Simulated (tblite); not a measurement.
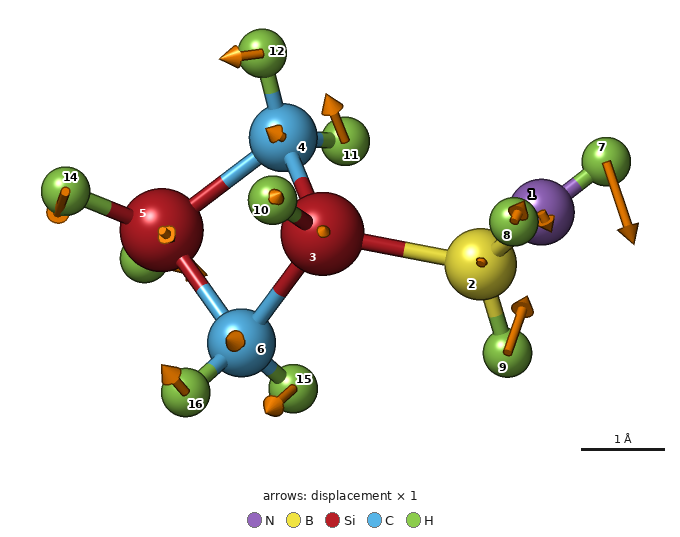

A relaxation of C2H10BNSi2. The starting structure is drawn; orange arrows show the displacements, at their true length. The two geometries are superimposed by the best rigid fit.

A ball-and-stick model, seen at a tilt.

Theory: GFN2-xTB geometry optimisation, gas phase (tblite). 

> What happened in the run?

After 119 geometry steps the energy has fallen by 185.2 kJ/mol. The largest move after the best rigid fit is that of an H atom, 1.07 Å. Largest moves by element: H 1.07 Å, C 0.37 Å, Si 0.33 Å, N 0.31 Å, B 0.11 Å. Near-neighbour distances that change, for instance: B–N 1.486 → 1.381 Å, C–Si 1.868 → 1.938 Å, C–Si 1.862 → 1.911 Å, H–Si 1.464 → 1.489 Å. Bond angles that change, for instance: H–C–H 117.0° → 106.4°, Si–B–H 114.9° → 123.7°, H–C–H 114.8° → 106.4°. Among other motions, torsion angles change about C–Si by about 30°, C–Si by about 25°, C–Si by about 25°.

The GFN2-xTB geometry optimisation behind this (16 atoms in its input) needed 0.82 s on one thread of AMD EPYC 7R13, with a peak memory of 0.18 GiB. The host was shared, so the time is rough.
